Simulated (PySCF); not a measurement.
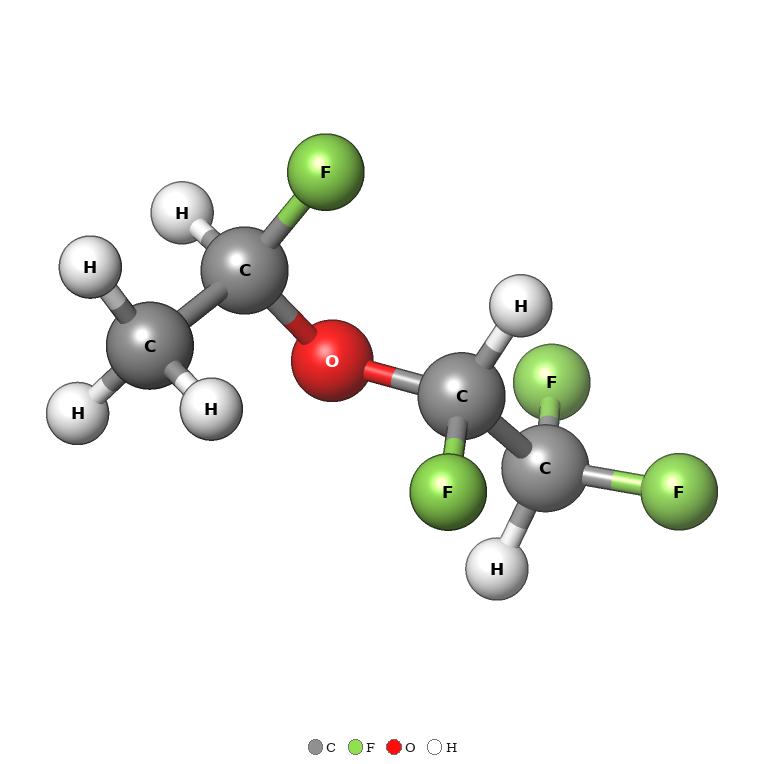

Geometry: an image of a reaction path computed with GFN2-xTB, not a minimum. Level of theory: PBE0/pcSseg-1, gas phase (PySCF 2.14.0).

Predict the main results.

The species is C₄H₆F₄O (`C[C@@H](F)O[C@@H](F)C(F)F`).
- dipole moment: 2.58 D
- HOMO energy (Kohn–Sham orbital): −9.11 eV
- LUMO energy (Kohn–Sham orbital): 1.56 eV
- HOMO–LUMO gap: 10.67 eV

Time and hardware: the PBE0/pcSseg-1 NMR shielding run behind this took 23 s (wall time) on one thread of Intel Xeon Platinum 8488C. Shared host.
